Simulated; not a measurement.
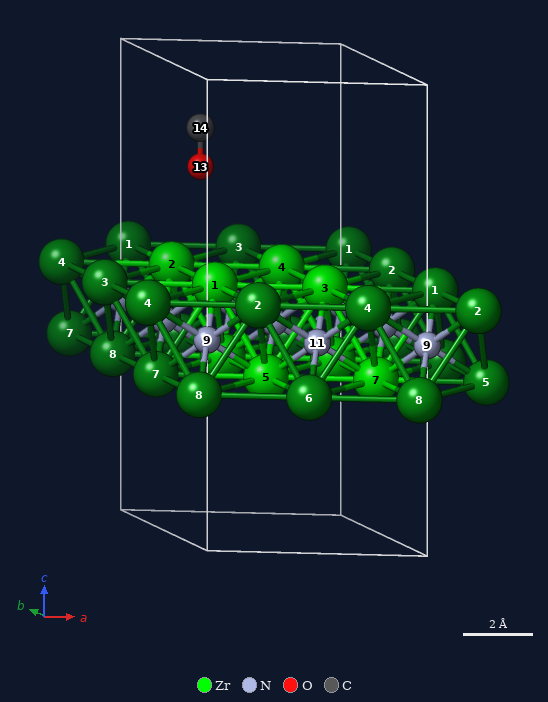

Figure 1. The input geometry (ball-and-stick view of the cell of the calculation, with the vacuum cut short, seen slightly off an axis; neighbours outside the cell are drawn fainter; atoms are numbered from 1 in the order of the input).

## Single-point calculation of Zr8CN4O (part 1 of 2)

System: Zr8CN4O (slab, 14 atoms in the cell).
Method: DFT PBE+D3(BJ), scalar-relativistic, plane waves, PAW, PAW set soft_1, no spin polarisation.

Figures and captions count atoms from 1; the log counts them from 0 in places.

**What the program printed**
```
Engine: dft, aarch64-unknown-linux-gnu
Pseudopotentials: kind: paw
Pseudopotential: Zr, paw, valence charge 12, recommended cutoff 420 eV (normal), [file]
Pseudopotential: N, paw, valence charge 5, recommended cutoff 420 eV (normal), [file]
Pseudopotential: O, paw, valence charge 6, recommended cutoff 420 eV (normal), [file]
Pseudopotential: C, paw, valence charge 4, recommended cutoff 420 eV (normal), [file]
Functional definition: PBE
  parameter kappa = 0.804
  parameter beta = 0.06672455060314922
  exchange = pbe_x(kappa = kappa, mu = beta*pi^2/3)
  correlation = pbe_c(beta = beta)
Crystal: 14 atoms, lattice volume = 761.849 Å³
Basis set: ecut = 420 eV, 14939 PW (Γ), exchange–correlation on 90×90×288 points (8 copies of the dense FFT grid, shifted against one another)
Bands: 77, of which v1, the nominal top of the filled ones, is band 63 counted from 1 (62 counted from 0)
Symmetry: 1 space group operations
Space group: P1 (ITA 1), of the structure as read, at distance tolerance 9.1e-5 Å
k-points: 20 of 36 (time reversal used)
Non-local potential: Zr, projectors of the file, l = 0: 3, l = 1: 2, l = 2: 2, l = 3: 1
Non-local potential: N, projectors of the file, l = 0: 2, l = 1: 2, l = 2: 1
Non-local potential: O, projectors of the file, l = 0: 2, l = 1: 2, l = 2: 1
Non-local potential: C, projectors of the file, l = 0: 2, l = 1: 2, l = 2: 1
PAW form: soft (Blöchl's): semilocal exchange-correlation on the pseudo side does not see the compensation charge
PAW one-centre angular grid: Zr, 590 points (default); XC on 64 Gauss nodes
PAW one-centre angular grid: N, 110 points (default); XC on 64 Gauss nodes
PAW one-centre angular grid: O, 110 points (default); XC on 64 Gauss nodes
PAW one-centre angular grid: C, 110 points (default); XC on 64 Gauss nodes
Initial density: superposition of atomic densities (neutral atoms: chi_scale 0, normalization atom)
Initial wavefunctions: pseudopotential atomic-orbital guess
Functional: x = pbe(κ = 0.804, μ = 0.2195149727645171), c = pbe(β = 0.06672455060314922)
SCF iter   1: F=—  HF=-35849.157776 eV  |F-HF|=—  |Δ(HF+E_count)|=         —  Δρ=6.51e-2  dr2=8.40e1  ethr=3.10e-3  p=-0.000 e·Å  D=-5.06e-7 V/Å  ΔV_dip=0.00 eV  dr2_dipole=1.07e-2  V_vac-E_F(+/−)=7.01/7.01 eV  ⟨swp⟩=8.9  Hψ=7968  notcnv=0
efield: sawtooth ramp at fractional position 0.8317 (placed from the atoms, in the widest stretch of the axis that holds none; the zero of the levels goes with the place), width 0.0400; the density the first Hamiltonian is built on has a dipole p = -0.000 e·Å; the dipole correction subtracts the counter field D = -5.06e-7 V/Å, which shifts the + side's vacuum level by +0.00 eV against the − side's; the planar-averaged density in the ramp window peaks in size at 1.4e-6 e/Å³
preconditioner: auto → LDOS  [metal: Δε(μ)=0.091 eV  Ē_g=6.557 eV  σ=0.100 eV  W_gap=0.46  n_scr=96 (ndim 8)  ℏωp=9.7 eV  f_vac=0.595  D(μ)=13.98/eV (n_scr^D=66)  β→1.0]
SCF iter   2: F=—  HF=-35834.617068 eV  |F-HF|=—  |Δ(HF+E_count)|=    1.45e1  Δρ=4.21e-2  dr2=1.18e1  ethr=3.10e-3  p=0.234 e·Å  D=5.55e-2 V/Å  ΔV_dip=-1.18 eV  dr2_dipole=2.39e-1  V_vac-E_F(+/−)=3.57/4.75 eV  ⟨swp⟩=5.0  Hψ=4045  notcnv=0  defer=104
SCF iter   3: F=—  HF=-35837.728048 eV  |F-HF|=—  |Δ(HF+E_count)|=    3.11e0  Δρ=5.27e-2  dr2=1.93e1  ethr=3.10e-3  p=-0.308 e·Å  D=-7.31e-2 V/Å  ΔV_dip=1.55 eV  dr2_dipole=1.79e-1  V_vac-E_F(+/−)=6.39/4.83 eV  ⟨swp⟩=4.0  Hψ=4433  notcnv=0  defer=104
SCF iter   4: F=—  HF=-35833.530569 eV  |F-HF|=—  |Δ(HF+E_count)|=    4.20e0  Δρ=2.10e-2  dr2=3.60e0  ethr=3.10e-3  p=-0.137 e·Å  D=-3.26e-2 V/Å  ΔV_dip=0.69 eV  dr2_dipole=4.72e-2  V_vac-E_F(+/−)=5.41/4.71 eV  ⟨swp⟩=3.0  Hψ=2870  notcnv=0  defer=104
SCF iter   5: F=—  HF=-35832.742722 eV  |F-HF|=—  |Δ(HF+E_count)|=   7.88e-1  Δρ=3.59e-3  dr2=6.72e-2  ethr=2.85e-3  p=0.026 e·Å  D=6.24e-3 V/Å  ΔV_dip=-0.13 eV  dr2_dipole=4.02e-5  V_vac-E_F(+/−)=4.40/4.53 eV  ⟨swp⟩=4.0  Hψ=2653  notcnv=0  defer=81
SCF iter   6: F=—  HF=-35832.731291 eV  |F-HF|=—  |Δ(HF+E_count)|=   1.14e-2  Δρ=7.87e-4  dr2=6.76e-3  ethr=5.33e-5  p=0.037 e·Å  D=8.73e-3 V/Å  ΔV_dip=-0.19 eV  dr2_dipole=3.18e-4  V_vac-E_F(+/−)=4.30/4.48 eV  ⟨swp⟩=3.6  Hψ=2938  notcnv=0  defer=91
SCF iter   7: F=—  HF=-35832.730857 eV  |F-HF|=—  |Δ(HF+E_count)|=   4.34e-4  Δρ=2.25e-4  dr2=5.52e-4  ethr=5.37e-6  p=0.020 e·Å  D=4.74e-3 V/Å  ΔV_dip=-0.10 eV  dr2_dipole=3.55e-7  V_vac-E_F(+/−)=4.36/4.46 eV  ⟨swp⟩=2.5  Hψ=2102  notcnv=0  defer=89
SCF iter   8: F=—  HF=-35832.730976 eV  |F-HF|=—  |Δ(HF+E_count)|=   1.19e-4  Δρ=1.15e-4  dr2=1.66e-4  ethr=4.38e-7  p=0.019 e·Å  D=4.45e-3 V/Å  ΔV_dip=-0.09 eV  dr2_dipole=2.68e-6  V_vac-E_F(+/−)=4.36/4.45 eV  ⟨swp⟩=2.1  Hψ=2553  notcnv=0  defer=89
SCF iter   9: F=—  HF=-35832.730977 eV  |F-HF|=—  |Δ(HF+E_count)|=   7.80e-7  Δρ=6.75e-5  dr2=5.31e-5  ethr=1.32e-7  p=0.019 e·Å  D=4.45e-3 V/Å  ΔV_dip=-0.09 eV  dr2_dipole=1.30e-6  V_vac-E_F(+/−)=4.35/4.44 eV  ⟨swp⟩=2.0  Hψ=2112  notcnv=0  defer=88
SCF iter  10: F=—  HF=-35832.731107 eV  |F-HF|=—  |Δ(HF+E_count)|=   1.30e-4  Δρ=1.28e-5  dr2=1.59e-6  ethr=4.21e-8  p=0.019 e·Å  D=4.60e-3 V/Å  ΔV_dip=-0.10 eV  dr2_dipole=9.27e-11  V_vac-E_F(+/−)=4.34/4.44 eV  ⟨swp⟩=2.0  Hψ=2106  notcnv=0  defer=88
SCF iter  11: F=—  HF=-35832.731108 eV  |F-HF|=—  |Δ(HF+E_count)|=   9.68e-7  Δρ=6.71e-6  dr2=4.20e-7  ethr=1.26e-9  p=0.020 e·Å  D=4.64e-3 V/Å  ΔV_dip=-0.10 eV  dr2_dipole=1.13e-8  V_vac-E_F(+/−)=4.34/4.44 eV  ⟨swp⟩=3.0  Hψ=2564  notcnv=0  defer=88
SCF iter  12: F=-35832.731108 eV  HF=-35832.731108 eV  |F-HF|=7.82e-9  |Δ(HF+E_count)|=   1.93e-8  Δρ=2.34e-6  dr2=4.63e-8  ethr=7.94e-11  p=0.019 e·Å  D=4.63e-3 V/Å  ΔV_dip=-0.10 eV  dr2_dipole=5.98e-10  V_vac-E_F(+/−)=4.34/4.44 eV  ⟨swp⟩=23.7  Hψ=15242  notcnv=0
SCF 1 converged in 12 iterations: F = -35832.731108 eV  dr2 = 4.63e-8
  greatest PAW one-centre occupation: 0.997 electrons in one spin orbital (limit 2), on the Zr atom at site 2 (counted from 0), in its partial waves of l = 0
```

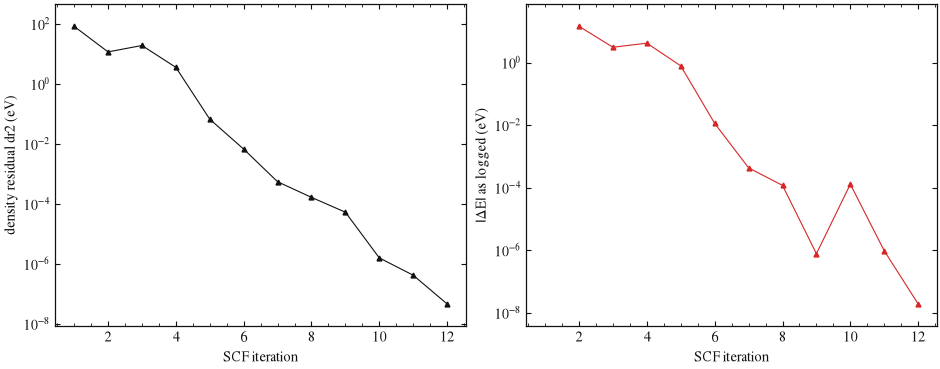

Figure 2. Convergence of the self-consistent field: density residual dr2 and size of the energy change against the SCF iteration. The residual falls almost steadily, with no more than small rises.

```
WARN: The output density's exchange-correlation potential varies sharply where the density is thin. Do not read a vacuum level from v_tot or v_xc, or from such a field of the output density. On a cell that repeats whose density bears no net charge and no dipole along the vacuum's axis use v_es (v_loc + v_h of the components); under efield.dipole_correction with no amplitude use v_es + v_field, which holds any external_charges[].barrier, or the levels of the report's work_function block, which leave it out; under a non-zero efield.amplitude the vacuum is tilted and has no level; on a cell that repeats and bears such a dipole with no correction it is tilted too, and efield.dipole_correction with no amplitude gives each side of its ramp a level where efield: is served; in a cell that repeats whose density bears a net charge (total_charge, or a fill off its count) it is curved and has none; of a slab under crystal.periodic whose density bears no net charge use v_es, which has a level on each side, short of where the two are joined; of another it falls or rises all the way out and has none; of a slab beside external_charges read slab_vacuum_level instead, which it has where they leave it neutral. The grid or the basis barely resolves most such structure, and the values can differ between equally converged runs; as a rule a tighter scf.convergence.dr2_threshold does not remove it. Where the density itself ripples (under the LDA too) a higher basis.ecutwfc lessens it. The files hold the spikes' plane waves up to the density's cutoff. Files: v_tot_of_output_density and the like, and their columns of v_z.tsv (output.write_potential); v_xc_of_output_density and the like, and their columns of v_comp_z.tsv (output.write_potential_components). Measured: with its Gaussian average of σ = 0.25 Å subtracted twice, the exchange-correlation potential is over 0.1 eV at 1651 of the grid points where the equally averaged density (valence and model cores) is under 1e-3 e/Å³, and 0.454 eV at the most among them, at an averaged density of 1.4e-4 e/Å³. The input density's (outcome.potential() and, of a run that writes arrays, v_tot and v_xc) is over 0.1 eV, so measured, at 1654 points of its own thin density, 0.456 eV at the most. See output.write_potential in the manual, Limitations
SCF converged after 12 iterations
Free energy (F): -35832.731108 eV
Harris-Foulkes:  -35832.731108 eV  (|F-HF|=7.82e-9)
Internal energy: -35832.650914 eV  (E = F + TS)
E sigma→0 (E₀):  -35832.691011 eV
Entropy (-TS):   -0.080194 eV (-5.728 meV/atom)
Fermi energy:    1.055503 eV
Dipole field:    D = 0.004615 V/Å  (p = 0.019429 e·Å, saw-weighted, corrected)
Work function:   Φ+ = 4.3394 eV   Φ− = 4.4374 eV
Levels:          The Fermi level and band energies are counted from a zero that moves with the ramp; work functions are not
--- Per-component energies (eV) ---
  E_band       = -2336.536541
  E_kinetic    = 3293.900417
  E_local      = -82259.927995  (includes V_loc(G=0)·N_el)
  E_nonlocal   = 814.432684
  E_hartree    = 39303.308496
  E_xc         = -1590.665316
  E_vxc        = -1908.550078  (∫ρ·V_xc dr)
  E_paw        = -24483.805952  (= ΣΔE_a)
  E_vpaw       = -884.072012  (= ΣTr[D̂ρ^β])
  E_aug_tail   = 0.004001  (compensation charges beyond the density's cutoff)
  E_efield     = 0.000045  (sawtooth field / dipole correction)
  E_vefield    = 1.062709  (∫n·V_field dr)
  E_ewald      = 29093.454976
  E_disp       = -3.352269  (pairwise vdW)
  E_smearing   = -0.080194  (= −TS)
  E_closure    = 0.000000  (closes the sum)
  Σ components = -35832.731108   (vs F -35832.731108, Δ=0.00e0)
--- Forces (eV/Å), atoms counted from 1 ---
  atom   1  Zr    -0.00133866    -0.00494112     0.10216386
  atom   2  Zr    -0.01704269     0.03615229    -0.04030213
  atom   3  Zr    -0.02411240    -0.01996088    -0.05265715
  atom   4  Zr     0.01894609     0.01534729    -0.04911446
  atom   5  Zr     0.01406486     0.00171184     0.00600348
  atom   6  Zr    -0.00637981     0.00295402     0.00309443
  atom   7  Zr    -0.01108618     0.01076545     0.00684423
  atom   8  Zr     0.00908695    -0.01409474    -0.00344104
  atom   9  N      0.00067500     0.01343855     0.00368919
  atom  10  N     -0.00310772     0.00440381    -0.02225435
  atom  11  N      0.00412022    -0.00645673    -0.01842272
  atom  12  N     -0.00723724     0.00562685    -0.01552069
  atom  13  O      0.03155014    -0.06233069     1.46207913
  atom  14  C     -0.00814033     0.01738693    -1.38207616
  max |Σ_I F_I| component: 8.56e-5 eV/Å
--- Band table (eV; the first three rows and the last of 20) ---
  k-point 0: bands = ["-48.1422", "-48.0274", "-48.0100", "-48.0052", "-48.0023", "-47.9736", "-47.9679", "-47.9633", "-26.7942", "-26.7754", "-26.7732", "-26.7720", "-26.5912", "-26.5901", "-26.5880", "-26.1782", "-26.1747", "-26.1714", "-26.0146", "-26.0130", "-26.0111", "-26.0097", "-26.0034", "-25.9999", "-25.9779", "-25.8041", "-25.8034", "-25.8010", "-25.7644", "-25.7639", "-25.6887", "-25.6877", "-23.9574", "-14.2357", "-14.0209", "-14.0149", "-14.0129", "-9.1757", "-6.5969", "-6.5848", "-5.4605", "-5.1751", "-5.1741", "-5.1717", "-3.9721", "-3.9503", "-3.9492", "-3.9475", "-3.8916", "-3.8914", "-3.8266", "-3.8259", "-3.8240", "-1.3837", "-1.3803", "-1.3795", "-0.6547", "0.5599", "1.0552", "1.3134", "1.3244", "1.3356", "1.4887", "1.4983", "1.5104", "1.5740", "1.5743", "2.6269", "2.6366", "2.6433", "2.8309", "2.8613", "2.9445", "3.2741", "3.2945", "3.3304", "3.3323"]
```

The PBE+D3(BJ) single point behind this (14 atoms in its input) took 5.6 min on one thread of Arm Neoverse N1, with a peak memory of 1.2 GiB. Command: `dft run input.yaml --threads 1 --pin off --max-ram 3072MiB --backend cpu --events-out ev --progress --plain --runs-dir out`. The host was shared with other jobs. The program was a development build.
